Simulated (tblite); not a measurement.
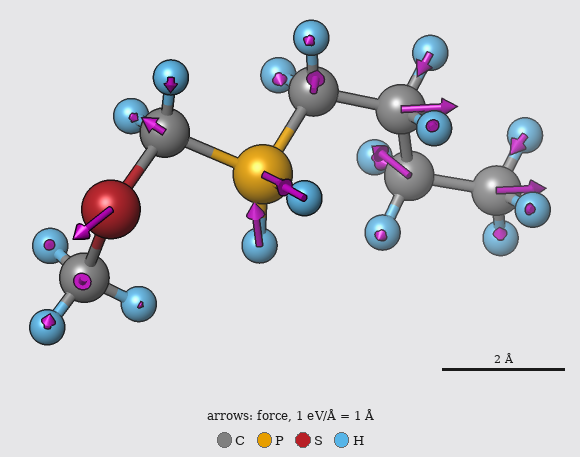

Starting geometry of C6H16PS (charge +1) with the computed forces as purple arrows. A ball-and-stick model, seen at a tilt.

Level of theory: GFN2-xTB geometry optimisation, gas phase in tblite 0.8.0. 

**What follows when this structure is relaxed?**

It isn't relaxed: the largest force vector, on a C atom, is 1.01 eV/Å. The final displacements have little in common with the starting forces (cosine between the two patterns 0.09). The atom that moves furthest after the best rigid fit is an H atom (0.93 Å). By element the largest moves are H 0.93 Å, S 0.68 Å, C 0.34 Å, P 0.27 Å. Some distances before and after: H–P 1.417 → 1.372 Å, C–S 1.810 → 1.844 Å, C–P 1.786 → 1.815 Å, C–C 1.511 → 1.532 Å. Bond angles that change, for instance: C–P–C 102.6° → 115.2°, C–P–H 113.2° → 106.8°, C–P–H 112.4° → 106.1°. The energy falls by 28.4 kJ/mol in 131 geometry steps.

Time and hardware: the GFN2-xTB geometry optimisation behind this (24 atoms in its input) needed 1.3 s on one thread of Arm Neoverse V1, with a peak memory of 0.18 GiB. The host was shared, so the time is rough.
